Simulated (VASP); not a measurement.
Geometry relaxation of AlGaN2 (part 1 of 6)

AlGaN2 (interface cell, 32 atoms in the cell), computed with Kohn-Sham DFT of a periodic cell, PBE, VASP PAW PBE potentials, recommended, no spin polarisation (VASP 6.6.1).

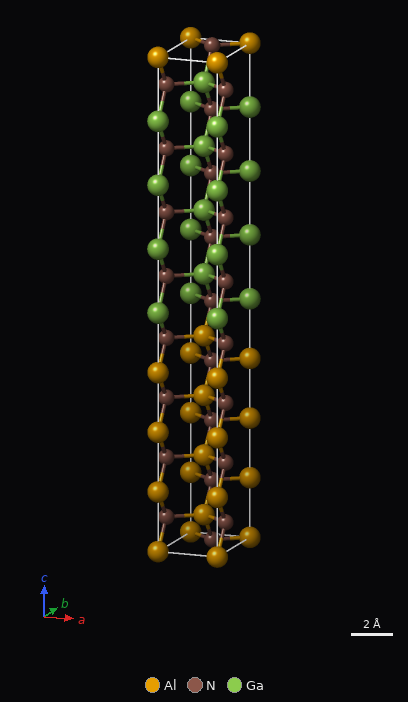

Fig. 1: The structure as given in the input (ball-and-stick view of the cell of the calculation, seen slightly off an axis). An atom can appear more than once, as a periodic image.

### INCAR
```
PREC = Accurate ; ENCUT = 600
EDIFF = 1E-6 ; ISMEAR = 0
SIGMA = 0.05 ; LREAL = F
LASPH = T ; NELM = 100
ALGO = Fast ; ISIF = 3
LWAVE = F ; LCHARG = F
GGA = PE ; IBRION = 2
NSW = 60 ; EDIFFG = -0.02
LATTICE_CONSTRAINTS = .FALSE. .FALSE. .TRUE. ; KPAR = 8
```

### KPOINTS
```
regular mesh
0
Gamma
  7 5 1
```

### POSCAR
```
AlGaN2
1.0
    3.1377822191      0.0000000000      0.0000000000
    0.0000000000      4.4374941700      0.0000000000
    0.0000000000      0.0000000000     25.1103873197
Al N Ga
8 16 8
Direct
    0.0000000000      0.0000000000      0.0000000000
    0.5000000000      0.5000000000      0.0603469337
    0.0000000000      0.0000000000      0.1206938675
    0.5000000000      0.5000000000      0.1810408012
    0.0000000000      0.0000000000      0.2413877350
    0.5000000000      0.5000000000      0.3017346687
    0.0000000000      0.0000000000      0.3620816025
    0.5000000000      0.5000000000      0.4224285362
    0.0000000000      0.2500000000      0.0603469337
    0.5000000000      0.7500000000      0.0000000000
    0.0000000000      0.2500000000      0.1810408012
    0.5000000000      0.7500000000      0.1206938675
    0.0000000000      0.2500000000      0.3017346687
    0.5000000000      0.7500000000      0.2413877350
    0.0000000000      0.2500000000      0.4224285362
    0.5000000000      0.7500000000      0.3620816025
    0.0000000000      0.2500000000      0.5474285362
    0.5000000000      0.7500000000      0.4827754699
    0.0000000000      0.2500000000      0.6767346687
    0.5000000000      0.7500000000      0.6120816025
    0.0000000000      0.2500000000      0.8060408012
    0.5000000000      0.7500000000      0.7413877350
    0.0000000000      0.2500000000      0.9353469337
    0.5000000000      0.7500000000      0.8706938675
    0.0000000000      0.0000000000      0.4827754699
    0.5000000000      0.5000000000      0.5474285362
    0.0000000000      0.0000000000      0.6120816025
    0.5000000000      0.5000000000      0.6767346687
    0.0000000000      0.0000000000      0.7413877350
    0.5000000000      0.5000000000      0.8060408012
    0.0000000000      0.0000000000      0.8706938675
    0.5000000000      0.5000000000      0.9353469337
```

Machine: 8 threads of Intel Xeon (Emerald Rapids), 192 GiB of memory available, shared host.

Launch command:
```bash
cat potpaw_PBE.64/Al/POTCAR potpaw_PBE.64/N/POTCAR potpaw_PBE.64/Ga_d/POTCAR > POTCAR
mpirun -np 8 vasp_std > vasp.out
```

### OSZICAR
```
N       E                     dE             d eps       ncg     rms          rms(c)
DAV:   1     0.337570668949E+04    0.33757E+04   -0.89006E+04  3396   0.279E+03
DAV:   2     0.781458264934E+03   -0.25942E+04   -0.24182E+04  2976   0.880E+02
DAV:   3    -0.132095860382E+03   -0.91355E+03   -0.85688E+03  3964   0.311E+02
DAV:   4    -0.240480744812E+03   -0.10838E+03   -0.10621E+03  3456   0.116E+02
DAV:   5    -0.250547129431E+03   -0.10066E+02   -0.10010E+02  4560   0.376E+01    0.326E+01
RMM:   6    -0.213297204862E+03    0.37250E+02   -0.12863E+02  3674   0.277E+01    0.108E+01
RMM:   7    -0.215737770454E+03   -0.24406E+01   -0.41656E+01  4271   0.166E+01    0.799E+00
RMM:   8    -0.215497959185E+03    0.23981E+00   -0.33214E+00  3819   0.658E+00    0.269E+00
RMM:   9    -0.215563470728E+03   -0.65512E-01   -0.81551E-01  4364   0.310E+00    0.222E+00
RMM:  10    -0.215474090358E+03    0.89380E-01   -0.12700E+00  4013   0.304E+00    0.849E-01
RMM:  11    -0.215497941326E+03   -0.23851E-01   -0.26516E-01  4594   0.167E+00    0.105E+00
RMM:  12    -0.215467712059E+03    0.30229E-01   -0.61524E-02  3871   0.699E-01    0.247E-01
RMM:  13    -0.215468103957E+03   -0.39190E-03   -0.19230E-02  4654   0.393E-01    0.727E-02
RMM:  14    -0.215468567892E+03   -0.46393E-03   -0.52387E-03  4576   0.193E-01    0.564E-02
RMM:  15    -0.215468616798E+03   -0.48906E-04   -0.11803E-03  4169   0.109E-01    0.243E-02
RMM:  16    -0.215468658419E+03   -0.41621E-04   -0.58742E-04  4409   0.571E-02    0.239E-02
RMM:  17    -0.215468681674E+03   -0.23256E-04   -0.18024E-04  4075   0.320E-02    0.248E-02
RMM:  18    -0.215468688122E+03   -0.64472E-05   -0.70740E-05  3539   0.191E-02    0.269E-02
RMM:  19    -0.215468680028E+03    0.80934E-05   -0.74682E-05  3830   0.223E-02    0.790E-03
RMM:  20    -0.215468682501E+03   -0.24728E-05   -0.24213E-05  3246   0.136E-02    0.715E-03
RMM:  21    -0.215468683154E+03   -0.65324E-06   -0.81633E-06  2636   0.733E-03
   1 F= -.21546868E+03 E0= -.21546868E+03  d E =-.215469E+03
       N       E                     dE             d eps       ncg     rms          rms(c)
DAV:   1    -0.215482159035E+03   -0.13477E-01   -0.80563E+01  3504   0.409E+01    0.504E+00
RMM:   2    -0.215652520849E+03   -0.17036E+00   -0.79169E+00  4060   0.150E+01    0.260E+00
RMM:   3    -0.215632002869E+03    0.20518E-01   -0.17896E+00  4137   0.566E+00    0.797E-01
RMM:   4    -0.215653626542E+03   -0.21624E-01   -0.41111E-01  4525   0.241E+00    0.474E-01
RMM:   5    -0.215655452859E+03   -0.18263E-02   -0.71159E-02  4646   0.919E-01    0.150E-01
RMM:   6    -0.215656249318E+03   -0.79646E-03   -0.11160E-02  4335   0.397E-01    0.844E-02
RMM:   7    -0.215656656534E+03   -0.40722E-03   -0.44392E-03  4771   0.196E-01    0.289E-02
RMM:   8    -0.215656748081E+03   -0.91547E-04   -0.10364E-03  4397   0.878E-02    0.149E-02
RMM:   9    -0.215656790646E+03   -0.42565E-04   -0.46657E-04  4423   0.516E-02    0.851E-03
RMM:  10    -0.215656804994E+03   -0.14348E-04   -0.16395E-04  4278   0.328E-02    0.422E-03
RMM:  11    -0.215656812113E+03   -0.71196E-05   -0.77461E-05  3779   0.189E-02    0.183E-03
RMM:  12    -0.215656814727E+03   -0.26136E-05   -0.27673E-05  2953   0.117E-02    0.135E-03
RMM:  13    -0.215656816100E+03   -0.13736E-05   -0.13764E-05  2649   0.815E-03    0.905E-04
RMM:  14    -0.215656816586E+03   -0.48577E-06   -0.54710E-06  2375   0.552E-03
   2 F= -.21565682E+03 E0= -.21565682E+03  d E =-.188133E+00
       N       E                     dE             d eps       ncg     rms          rms(c)
DAV:   1    -0.215684362688E+03   -0.27547E-01   -0.66175E+00  3704   0.114E+01    0.149E+00
RMM:   2    -0.215691723375E+03   -0.73607E-02   -0.57529E-01  4075   0.392E+00    0.748E-01
RMM:   3    -0.215689107509E+03    0.26159E-02   -0.13293E-01  4191   0.145E+00    0.252E-01
RMM:   4    -0.215690113649E+03   -0.10061E-02   -0.25842E-02  4502   0.627E-01    0.165E-01
RMM:   5    -0.215690138029E+03   -0.24380E-04   -0.57370E-03  4527   0.248E-01    0.474E-02
RMM:   6    -0.215690161035E+03   -0.23006E-04   -0.90670E-04  4323   0.112E-01    0.294E-02
RMM:   7    -0.215690196965E+03   -0.35930E-04   -0.37491E-04  4647   0.540E-02    0.167E-02
RMM:   8    -0.215690198267E+03   -0.13014E-05   -0.82275E-05  4139   0.272E-02    0.606E-03
RMM:   9    -0.215690202823E+03   -0.45563E-05   -0.51455E-05  3560   0.172E-02    0.716E-03
RMM:  10    -0.215690202328E+03    0.49517E-06   -0.14153E-05  3060   0.126E-02    0.234E-03
RMM:  11    -0.215690202915E+03   -0.58758E-06   -0.80938E-06  2766   0.731E-03
   3 F= -.21569020E+03 E0= -.21569020E+03  d E =-.221520E+00
       N       E                     dE             d eps       ncg     rms          rms(c)
DAV:   1    -0.215676664497E+03    0.13538E-01   -0.92843E+00  3088   0.102E+01    0.498E-01
RMM:   2    -0.215706396899E+03   -0.29732E-01   -0.35625E-01  4158   0.269E+00    0.219E-01
RMM:   3    -0.215712905890E+03   -0.65090E-02   -0.86144E-02  4458   0.106E+00    0.178E-01
RMM:   4    -0.215713008680E+03   -0.10279E-03   -0.11171E-02  4550   0.403E-01    0.806E-02
RMM:   5    -0.215713006904E+03    0.17756E-05   -0.31096E-03  4382   0.177E-01    0.322E-02
RMM:   6    -0.215713052685E+03   -0.45780E-04   -0.72833E-04  4706   0.887E-02    0.198E-02
RMM:   7    -0.215713072813E+03   -0.20128E-04   -0.24176E-04  4347   0.379E-02    0.112E-02
RMM:   8    -0.215713076829E+03   -0.40163E-05   -0.71329E-05  3874   0.218E-02    0.437E-03
RMM:   9    -0.215713079458E+03   -0.26287E-05   -0.28917E-05  3161   0.123E-02    0.255E-03
RMM:  10    -0.215713080206E+03   -0.74797E-06   -0.96562E-06  2750   0.819E-03
   4 F= -.21571308E+03 E0= -.21571308E+03  d E =-.228773E-01
       N       E                     dE             d eps       ncg     rms          rms(c)
DAV:   1    -0.215713018757E+03    0.60700E-04   -0.19803E-01  3352   0.147E+00    0.725E-02
RMM:   2    -0.215713639444E+03   -0.62069E-03   -0.74272E-03  4259   0.375E-01    0.327E-02
RMM:   3    -0.215713756150E+03   -0.11671E-03   -0.16152E-03  4507   0.142E-01    0.261E-02
RMM:   4    -0.215713754987E+03    0.11625E-05   -0.20721E-04  4467   0.539E-02    0.112E-02
RMM:   5    -0.215713755520E+03   -0.53281E-06   -0.64482E-05  4159   0.252E-02    0.518E-03
RMM:   6    -0.215713756133E+03   -0.61315E-06   -0.14624E-05  3584   0.128E-02    0.283E-03
RMM:   7    -0.215713756609E+03   -0.47568E-06   -0.56005E-06  2584   0.746E-03
   5 F= -.21571376E+03 E0= -.21571376E+03  d E =-.235537E-01
       N       E                     dE             d eps       ncg     rms          rms(c)
DAV:   1    -0.215716312685E+03   -0.25566E-02   -0.12458E+00  3160   0.371E+00    0.162E-01
RMM:   2    -0.215719566911E+03   -0.32542E-02   -0.40047E-02  4161   0.909E-01    0.811E-02
RMM:   3    -0.215720310313E+03   -0.74340E-03   -0.10519E-02  4453   0.366E-01    0.657E-02
RMM:   4    -0.215720342438E+03   -0.32125E-04   -0.15816E-03  4584   0.144E-01    0.261E-02
RMM:   5    -0.215720358729E+03   -0.16291E-04   -0.43815E-04  4504   0.616E-02    0.129E-02
RMM:   6    -0.215720367165E+03   -0.84355E-05   -0.11009E-04  4554   0.312E-02    0.776E-03
RMM:   7    -0.215720370383E+03   -0.32182E-05   -0.37417E-05  3613   0.164E-02    0.415E-03
RMM:   8    -0.215720370757E+03   -0.37377E-06   -0.10224E-05  3048   0.991E-03    0.151E-03
RMM:   9    -0.215720371104E+03   -0.34675E-06   -0.43766E-06  2556   0.617E-03
   6 F= -.21572037E+03 E0= -.21572037E+03  d E =-.661449E-02
       N       E                     dE             d eps       ncg     rms          rms(c)
DAV:   1    -0.215720418515E+03   -0.47758E-04   -0.55055E-02  3424   0.777E-01    0.336E-02
RMM:   2    -0.215720557473E+03   -0.13896E-03   -0.17237E-03  4164   0.188E-01    0.170E-02
RMM:   3    -0.215720589985E+03   -0.32511E-04   -0.46447E-04  4419   0.761E-02    0.137E-02
RMM:   4    -0.215720591848E+03   -0.18634E-05   -0.71341E-05  4337   0.307E-02    0.555E-03
RMM:   5    -0.215720592624E+03   -0.77582E-06   -0.20841E-05  3627   0.143E-02    0.268E-03
RMM:   6    -0.215720592986E+03   -0.36244E-06   -0.55083E-06  2694   0.793E-03
   7 F= -.21572059E+03 E0= -.21572059E+03  d E =-.683638E-02
       N       E                     dE             d eps       ncg     rms          rms(c)
DAV:   1    -0.215720406520E+03    0.18610E-03   -0.18292E+00  3080   0.451E+00    0.224E-01
RMM:   2    -0.215725175591E+03   -0.47691E-02   -0.55400E-02  4165   0.110E+00    0.107E-01
RMM:   3    -0.215726383974E+03   -0.12084E-02   -0.15235E-02  4516   0.444E-01    0.613E-02
RMM:   4    -0.215726509243E+03   -0.12527E-03   -0.20352E-03  4556   0.173E-01    0.349E-02
RMM:   5    -0.215726509602E+03   -0.35872E-06   -0.42333E-04  4273   0.751E-02    0.108E-02
RMM:   6    -0.215726518445E+03   -0.88434E-05   -0.11460E-04  4627   0.360E-02    0.843E-03
RMM:   7    -0.215726520378E+03   -0.19324E-05   -0.28016E-05  3738   0.156E-02    0.486E-03
RMM:   8    -0.215726520704E+03   -0.32590E-06   -0.86774E-06  2969   0.928E-03
   8 F= -.21572652E+03 E0= -.21572652E+03  d E =-.592772E-02
       N       E                     dE             d eps       ncg     rms          rms(c)
DAV:   1    -0.215722620101E+03    0.39003E-02   -0.19205E+00  3112   0.463E+00    0.230E-01
RMM:   2    -0.215727646315E+03   -0.50262E-02   -0.58352E-02  4160   0.113E+00    0.109E-01
RMM:   3    -0.215728940741E+03   -0.12944E-02   -0.16235E-02  4517   0.458E-01    0.630E-02
RMM:   4    -0.215729075975E+03   -0.13523E-03   -0.21629E-03  4561   0.178E-01    0.361E-02
RMM:   5    -0.215729076100E+03   -0.12484E-06   -0.45227E-04  4276   0.773E-02    0.112E-02
RMM:   6    -0.215729085439E+03   -0.93390E-05   -0.12200E-04  4634   0.371E-02    0.871E-03
RMM:   7    -0.215729087558E+03   -0.21191E-05   -0.30065E-05  3774   0.161E-02    0.516E-03
RMM:   8    -0.215729087896E+03   -0.33757E-06   -0.93550E-06  3011   0.958E-03
   9 F= -.21572909E+03 E0= -.21572909E+03  d E =-.849491E-02
       N       E                     dE             d eps       ncg     rms          rms(c)
DAV:   1    -0.215727157198E+03    0.19304E-02   -0.20336E+00  3116   0.493E+00    0.319E-01
RMM:   2    -0.215732603097E+03   -0.54459E-02   -0.75088E-02  4179   0.136E+00    0.151E-01
RMM:   3    -0.215734469543E+03   -0.18664E-02   -0.24598E-02  4564   0.558E-01    0.715E-02
RMM:   4    -0.215734754485E+03   -0.28494E-03   -0.34584E-03  4591   0.227E-01    0.564E-02
RMM:   5    -0.215734762369E+03   -0.78837E-05   -0.81337E-04  4504   0.980E-02    0.183E-02
RMM:   6    -0.215734774196E+03   -0.11827E-04   -0.17351E-04  4411   0.486E-02    0.103E-02
RMM:   7    -0.215734779538E+03   -0.53417E-05   -0.62196E-05  4376   0.245E-02    0.620E-03
RMM:   8    -0.215734780248E+03   -0.70976E-06   -0.14962E-05  3241   0.122E-02    0.138E-03
RMM:   9    -0.215734780883E+03   -0.63529E-06   -0.65863E-06  2575   0.740E-03
  10 F= -.21573478E+03 E0= -.21573478E+03  d E =-.569299E-02
       N       E                     dE             d eps       ncg     rms          rms(c)
DAV:   1    -0.215730891607E+03    0.38886E-02   -0.15484E+00  3144   0.431E+00    0.278E-01
RMM:   2    -0.215735042230E+03   -0.41506E-02   -0.57225E-02  4186   0.119E+00    0.132E-01
RMM:   3    -0.215736471101E+03   -0.14289E-02   -0.18853E-02  4576   0.486E-01    0.620E-02
RMM:   4    -0.215736693179E+03   -0.22208E-03   -0.26430E-03  4596   0.198E-01    0.494E-02
RMM:   5    -0.215736697876E+03   -0.46971E-05   -0.60798E-04  4501   0.846E-02    0.166E-02
RMM:   6    -0.215736706400E+03   -0.85237E-05   -0.13226E-04  4336   0.425E-02    0.877E-03
RMM:   7    -0.215736710619E+03   -0.42199E-05   -0.48072E-05  4195   0.214E-02    0.538E-03
RMM:   8    -0.215736711118E+03   -0.49848E-06   -0.11314E-05  2986   0.110E-02    0.121E-03
RMM:   9    -0.215736711601E+03   -0.48313E-06   -0.50177E-06  2530   0.657E-03
  11 F= -.21573671E+03 E0= -.21573671E+03  d E =-.762371E-02
       N       E                     dE             d eps       ncg     rms          rms(c)
DAV:   1    -0.215730114218E+03    0.65969E-02   -0.30785E+00  3064   0.585E+00    0.286E-01
RMM:   2    -0.215738171909E+03   -0.80577E-02   -0.93702E-02  4079   0.145E+00    0.130E-01
RMM:   3    -0.215740512060E+03   -0.23402E-02   -0.28330E-02  4550   0.606E-01    0.781E-02
RMM:   4    -0.215740797349E+03   -0.28529E-03   -0.38069E-03  4621   0.234E-01    0.524E-02
RMM:   5    -0.215740784402E+03    0.12947E-04   -0.82072E-04  4279   0.102E-01    0.141E-02
RMM:   6    -0.215740801260E+03   -0.16858E-04   -0.21768E-04  4692   0.499E-02    0.107E-02
RMM:   7    -0.215740805803E+03   -0.45430E-05   -0.59472E-05  4227   0.225E-02    0.697E-03
RMM:   8    -0.215740806392E+03   -0.58863E-06   -0.17529E-05  3296   0.128E-02    0.179E-03
RMM:   9    -0.215740807088E+03   -0.69606E-06   -0.73992E-06  2678   0.768E-03
  12 F= -.21574081E+03 E0= -.21574081E+03  d E =-.409549E-02
       N       E                     dE             d eps       ncg     rms          rms(c)
DAV:   1    -0.215739796626E+03    0.10098E-02   -0.40376E-01  3280   0.212E+00    0.102E-01
RMM:   2    -0.215740862432E+03   -0.10658E-02   -0.12316E-02  4127   0.521E-01    0.474E-02
RMM:   3    -0.215741154609E+03   -0.29218E-03   -0.35655E-03  4545   0.213E-01    0.279E-02
RMM:   4    -0.215741190324E+03   -0.35714E-04   -0.48539E-04  4553   0.835E-02    0.180E-02
RMM:   5    -0.215741190095E+03    0.22883E-06   -0.11026E-04  4263   0.366E-02    0.508E-03
RMM:   6    -0.215741192213E+03   -0.21179E-05   -0.27264E-05  3984   0.178E-02    0.389E-03
RMM:   7    -0.215741192877E+03   -0.66415E-06   -0.84847E-06  2791   0.917E-03
  13 F= -.21574119E+03 E0= -.21574119E+03  d E =-.448128E-02
       N       E                     dE             d eps       ncg     rms          rms(c)
DAV:   1    -0.215732191176E+03    0.90010E-02   -0.30884E+00  3104   0.614E+00    0.372E-01
RMM:   2    -0.215740784199E+03   -0.85930E-02   -0.11226E-01  4202   0.167E+00    0.184E-01
RMM:   3    -0.215743319334E+03   -0.25351E-02   -0.33930E-02  4522   0.668E-01    0.853E-02
RMM:   4    -0.215743684600E+03   -0.36527E-03   -0.47912E-03  4569   0.267E-01    0.600E-02
RMM:   5    -0.215743699735E+03   -0.15136E-04   -0.11106E-03  4490   0.117E-01    0.185E-02
RMM:   6    -0.215743717998E+03   -0.18262E-04   -0.24787E-04  4614   0.546E-02    0.134E-02
RMM:   7    -0.215743722438E+03   -0.44399E-05   -0.71720E-05  4273   0.275E-02    0.666E-03
RMM:   8    -0.215743723401E+03   -0.96339E-06   -0.22343E-05  3863   0.155E-02    0.242E-03
RMM:   9    -0.215743724038E+03   -0.63645E-06   -0.77545E-06  2593   0.812E-03
  14 F= -.21574372E+03 E0= -.21574372E+03  d E =-.253116E-02
       N       E                     dE             d eps       ncg     rms          rms(c)
DAV:   1    -0.215743699798E+03    0.23603E-04   -0.86086E-03  3324   0.323E-01    0.201E-02
RMM:   2    -0.215743723041E+03   -0.23243E-04   -0.30674E-04  4201   0.869E-02    0.980E-03
RMM:   3    -0.215743729919E+03   -0.68779E-05   -0.92117E-05  4389   0.348E-02    0.466E-03
RMM:   4    -0.215743730896E+03   -0.97726E-06   -0.12526E-05  3429   0.147E-02    0.317E-03
RMM:   5    -0.215743731068E+03   -0.17223E-06   -0.35189E-06  2330   0.817E-03
  15 F= -.21574373E+03 E0= -.21574373E+03  d E =-.253819E-02
       N       E                     dE             d eps       ncg     rms          rms(c)
DAV:   1    -0.215743393821E+03    0.33707E-03   -0.18774E-01  3152   0.149E+00    0.749E-02
RMM:   2    -0.215743928729E+03   -0.53491E-03   -0.63501E-03  4307   0.384E-01    0.367E-02
RMM:   3    -0.215744053533E+03   -0.12480E-03   -0.16326E-03  4485   0.147E-01    0.211E-02
RMM:   4    -0.215744068428E+03   -0.14896E-04   -0.22446E-04  4622   0.573E-02    0.132E-02
RMM:   5    -0.215744067806E+03    0.62229E-06   -0.48923E-05  4120   0.258E-02    0.354E-03
RMM:   6    -0.215744068751E+03   -0.94438E-06   -0.14405E-05  3780   0.134E-02    0.249E-03
RMM:   7    -0.215744069035E+03   -0.28480E-06   -0.40006E-06  2429   0.738E-03
  16 F= -.21574407E+03 E0= -.21574407E+03  d E =-.337967E-03
       N       E                     dE             d eps       ncg     rms          rms(c)
DAV:   1    -0.215744068235E+03    0.51510E-06   -0.89795E-05  3956   0.388E-02    0.223E-03
RMM:   2    -0.215744068761E+03   -0.52551E-06   -0.60393E-06  3064   0.112E-02
  17 F= -.21574407E+03 E0= -.21574407E+03  d E =-.337693E-03
       N       E                     dE             d eps       ncg     rms          rms(c)
DAV:   1    -0.215743959887E+03    0.10835E-03   -0.88289E-02  3112   0.102E+00    0.569E-02
RMM:   2    -0.215744199715E+03   -0.23983E-03   -0.30116E-03  4250   0.266E-01    0.273E-02
RMM:   3    -0.215744263714E+03   -0.63999E-04   -0.84040E-04  4575   0.104E-01    0.146E-02
RMM:   4    -0.215744272470E+03   -0.87558E-05   -0.11500E-04  4524   0.411E-02    0.968E-03
RMM:   5    -0.215744273018E+03   -0.54852E-06   -0.28505E-05  4028   0.191E-02    0.263E-03
RMM:   6    -0.215744273546E+03   -0.52790E-06   -0.70449E-06  2999   0.996E-03
  18 F= -.21574427E+03 E0= -.21574427E+03  d E =-.204785E-03
```

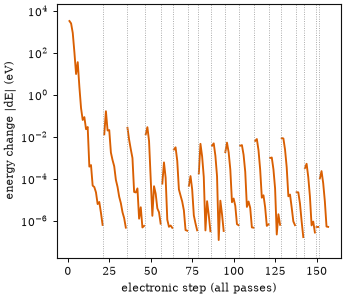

Fig. 2: Convergence of the self-consistent field: energy change |dE| against the electronic step. Each stretch between dotted lines is the SCF of one geometry step of a relaxation. The 18 ionic steps take 2 to 21 electronic steps each. The density is held fixed in the first few steps, and dE rises again when its update begins.

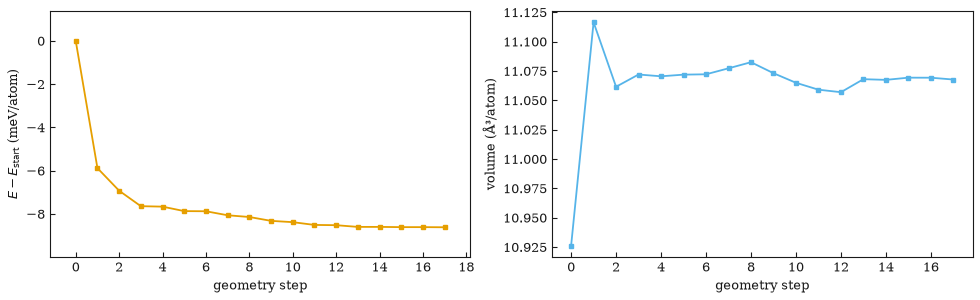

Fig. 3: Progress of the relaxation, step by step (steps are counted from 0).

Run time: the PBE cell relaxation behind this (32 atoms in its input) took 27 min of wall time on 8 MPI ranks of Intel Xeon Platinum 8559C (Emerald Rapids). The machine was shared with other jobs, which can slow a run.
